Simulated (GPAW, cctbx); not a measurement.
## Bonding in SrCaZnRuO6 as X-rays see it

Question: by how much does bonding change the X-ray structure factors of SrCaZnRuO6, how firmly does DFT give the change, and what does a routine refinement make of it?

The cell comes from substitution in a known structure type and wasn't matched to any measured phase. All numbers below are calculated.

**1. Relax the structure**

The density hangs on the geometry, so cell and atoms are relaxed first, with the symmetry held. The cutoff is set higher than for the density because stress converges slowly with plane waves.

Settings: GPAW 26.7.0, PBE, 900 eV, 3×3×3 k-points, Fermi–Dirac width 0.05 eV, BFGS to 0.03 eV/Å.

```text
cell
1.0
     0.000000000    3.887000000    3.887000000
     3.887000000    0.000000000    3.887000000
     3.887000000    3.887000000    0.000000000
Ru Sr Zn Ca O
1 1 1 1 6
Direct
0.500000000 0.500000000 0.500000000
0.750000000 0.750000000 0.750000000
0.000000000 0.000000000 0.000000000
0.250000000 0.250000000 0.250000000
0.255600000 0.255600000 0.744400000
0.744400000 0.744400000 0.255600000
0.255600000 0.744400000 0.255600000
0.744400000 0.255600000 0.744400000
0.255600000 0.744400000 0.744400000
0.744400000 0.255600000 0.255600000
```

```console
$ OMP_NUM_THREADS=1 mpirun -n 4 gpaw python run.py > gpaw.log
```

```text
BFGS:    0      -63.191548        0.510518
BFGS:    1      -63.212836        0.506922
BFGS:    2      -63.255710        0.455233
BFGS:    3      -63.279119        0.399327
BFGS:    4      -63.324205        0.365306
BFGS:    5      -63.336788        0.167576
BFGS:    6      -63.339076        0.031003
BFGS:    7      -63.339198        0.002040
cell  5.5886 5.5886 5.5886  60.00 60.00 60.00
volume 123.426 A^3, largest force 0.002 eV/A, largest stress 0.03 GPa
```

After 7 steps the volume has changed by +5.1 % and the energy by -0.148 eV; the largest stress left is 0.03 GPa. It took 95 s on 4 cores of Intel(R) Xeon(R) Platinum 8488C (Sapphire Rapids) (shared host), peak memory 1.6 GiB.

Relaxed structure: F-43m (no. 216), a = 7.9035 Å, b = 7.9035 Å, c = 7.9035 Å, α = 90.00°, β = 90.00°, γ = 90.00°.

```
atom  mult.    x       y    z
 Ru1      4  1/2       0    0
 Sr1      4  1/4     3/4  3/4
 Zn1      4    0       0    0
 Ca1      4  1/4     1/4  3/4
  O1     24  1/2  0.2416    0
```

**2. The all-electron density**

X-rays see the whole electron density, so the PAW density is rebuilt with its core regions. Subtracting spherical free atoms from the same code cancels the cores and leaves the deformation density Δρ, the part due to bonding.

Settings: PBE, 550 eV, 4×4×4 k-points, Fermi–Dirac width 0.05 eV; primitive cell of 10 atoms.

```console
$ OMP_NUM_THREADS=1 mpirun -n 4 gpaw python run.py > gpaw.log
```

```text
|iter:   1|       0s |  -75.587197 | +0.44 |       |
|iter:   2|       1s |  -70.401777 | -0.27 | -0.87 |
|iter:   3|       2s |  -63.087212 | +0.11 | -0.95 |
...
|iter:  11|       7s |  -62.108614c| -6.00 | -4.44c|
|iter:  12|       7s |  -62.108614c| -7.09 | -5.13c|
|iter:  13|       8s |  -62.108614c| -8.01c| -5.87c|
```

```text
grid (64, 64, 64)  electrons 180.000  moved by bonding 2.568 e
deformation density beyond 0.5 A of the nuclei: max 0.228, min -0.597 e/A^3
atom        x       y       z   Voronoi charge  moment
Ru1    0.5000  0.5000  0.5000      0.753       0.00
Sr2    0.2500  0.2500  0.2500      0.199       0.00
Zn3    0.0000  0.0000  0.0000      0.470       0.00
Ca4    0.7500  0.7500  0.7500      0.301       0.00
O 5    0.7416  0.2584  0.7416     -0.287       0.00
O 6    0.2584  0.7416  0.2584     -0.287       0.00
O 7    0.2584  0.2584  0.7416     -0.287       0.00
O 8    0.7416  0.7416  0.2584     -0.287       0.00
O 9    0.2584  0.7416  0.7416     -0.287       0.00
O 10   0.7416  0.2584  0.2584     -0.287       0.00
mean inner potential of superposed free atoms 19.134 V
total magnetic moment 0.000 muB
```

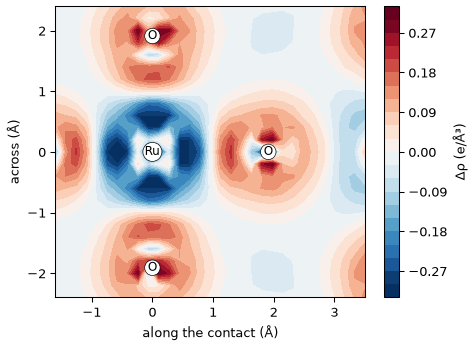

Deformation density in a plane through the shortest contact of the Ru atom at the origin; red gains electrons, blue loses them.

O gains most (-0.29 e) and Ru loses most (+0.75 e); O is the most electronegative element, but the order of the others doesn't follow electronegativity. Such charges fall far short of formal ones, since overlapping free atoms already put density on their neighbours. Along the shortest contact from the Ru atom at the map's origin, Ru–O at 1.91 Å, Δρ is -0.01 e/Å³ at the midpoint and highest, +0.22, 1.30 Å from Ru (points within 0.5 Å of a nucleus left out): little sits at the middle, as in a polar contact, whose build-up shifts to the more electronegative atom. At the midpoints of other shortest contacts it is -0.01 (Zn–O, 2.04 Å), -0.02 (O–O, 2.70 Å) and -0.01 (Ca–O, 2.79 Å) e/Å³. Point values carry grid noise of about 0.01 e/Å³. The run needed 13 iterations, 19 s.

**3. Structure factors**

The Fourier components of Δρ, added to those of the free atoms, give the static X-ray structure factors; the Mott–Bethe relation turns them into the Fourier components V of the potential that fast electrons feel.

```text
static structure factors of the conventional cell: F in electrons, V (Mott-Bethe) in volts
   h  k  l      d  |F| table  |F| free   |F| DFT   change   |V| free  |V| DFT  change %
   1  1  1  4.5631    90.396    90.332    90.373    0.042     1.502    1.519      1.2
   0  2  0  3.9517   121.677   120.952   120.943   -0.009     1.073    1.075      0.1
   0  2  2  2.7943   381.210   381.126   377.275   -3.851     6.059    6.338      4.6
   1  3  1  2.3830    74.026    74.062    73.436   -0.625     0.833    0.879      5.5
   2  2  2  2.2815    67.984    67.697    74.706    7.009     2.863    2.524    -11.8
   0  4  0  1.9759   494.240   492.994   496.082    3.088     8.177    8.065     -1.4
   1  3  3  1.8132    64.732    64.954    64.405   -0.549     0.526    0.547      4.1
   0  4  2  1.7673    87.414    86.658    87.202    0.544     1.168    1.152     -1.4
   2  4  2  1.6133   315.034   314.669   314.365   -0.304     3.591    3.599      0.2
   3  3  3  1.5210    59.025    59.233    58.910   -0.323     0.374    0.379      1.4
   1  5  1  1.5210    71.895    72.246    72.048   -0.198     0.790    0.795      0.7
   0  4  4  1.3972   401.957   401.790   402.046    0.256     5.716    5.711     -0.1
   1  5  3  1.3359    64.943    65.222    65.076   -0.145     0.557    0.560      0.5
   2  4  4  1.3172    70.212    69.950    70.360    0.411     0.895    0.889     -0.7
```

The largest X-ray change is +7.01 e on 222, 10.4 % of |F|. For electrons V goes as (Z − F)/g², and among components above 0.1 V the largest relative change is this: |V| of 222 moves by -11.8 % (2.86 to 2.52 V) against +10.4 % in |F|. The tabulated Hartree–Fock atoms differ from the free DFT atoms by up to 1.25 e, so the choice of reference atom matters too.

**4. Which functional?**

The same geometry is run with other functionals, to see whether the bonding signal is larger than the spread between approximations. Free atoms are LDA for LDA and PBE otherwise; meta-GGAs and hybrids keep PBE cores. Any other changed setting is in the row's label.

```
 run  ΔF 222 (e)  ΔF 022 (e)  ΔF 040 (e)  q(O) (e)  moved (e)  time
 PBE      +7.009      -3.851      +3.088    -0.287      2.568  19 s
 LDA      +6.621      -3.782      +2.718    -0.280      2.433  18 s
SCAN      +7.401      -4.110      +3.576    -0.310      2.804  29 s
```

At the base's settings ΔF(222) spans +6.621 to +7.401 e, a spread of 11 % of the PBE value; over the three listed reflections the spread is at most 28 %, so the sign holds and the size hangs on the functional. Times are from shared hosts.

**5. What a spherical-atom refinement makes of it**

Routine crystallography fits spherical atoms. To see the bias, intensities are simulated from tabulated atoms plus the DFT change ΔF, so that bonding alone can misfit (4110 reflections of the full sphere, merged to the counts below, to 0.5 Å, 1.5 % proportional noise plus counting noise, assumed isotropic U as listed, Δρ smeared by the mean U) and refined with cctbx over different ranges.

```csv
range,data,R1,GooF,U Ru1 (true 0.0069),U Sr1 (true 0.0073),U Zn1 (true 0.008),U Ca1 (true 0.0092),largest shift (Å),"Δρ max, min (e/Å³)"
all data,248,0.0053,1.64,0.0070,0.0072,0.0079,0.0093,0.0002,"0.22, -0.39"
"low resolution, d > 0.84",66,0.0061,2.72,0.0071,0.0068,0.0068,0.0101,0.0037,"0.16, -0.18"
"high order, d < 0.75",159,0.0042,0.94,0.0069,0.0073,0.0080,0.0091,0.0009,"0.10, -0.16"
"occupancies free, d > 0.7",100,0.0052,1.76,0.0075,0.0065,0.0066,0.0112,0.0007,"0.12, -0.22"
```

With all data GooF is 1.64, so the misfit of spherical atoms stands above the noise; the top residual peak lies 0.06 Å from O and 1.97 Å from Ru, on the atom. No U is off by more than 3 s.u. at low resolution. With Ru1 held at 1 and the scale free, the other occupancies refine to Sr1 0.978(0.017), Zn1 0.971(0.023), Ca1 1.020(0.008) and O1 1.032(0.012), within three s.u. of full.

**6. Answer**

Bonding moves 2.57 e in the primitive cell of SrCaZnRuO6 and changes the structure factors of the conventional cell in the table above by at most 7.01 e (222, 10.4 %). The shortest bond, Ru–O, has Δρ = -0.01 e/Å³ at its midpoint, low for a shared bond; with the charge transfer this is a polar contact. At the base's settings ΔF(222) spans +6.621 to +7.401 e, a spread of 11 % of the PBE value; over the three listed reflections the spread is at most 28 %, so the sign holds and the size hangs on the functional. With all data GooF is 1.64, so the misfit of spherical atoms stands above the noise. Limits: static density, frozen cores, no spin–orbit coupling.

[Outputs are excerpts: Python notices, other lines and further rows are left out; steps that failed or that the build refused (PBEsol, TPSS) are not shown.]

[Logs are printed without paths, hosts, clocks, repeated set-up lines and the standing remarks that a program may print on its own settings, such as how far it seeks lower states.]
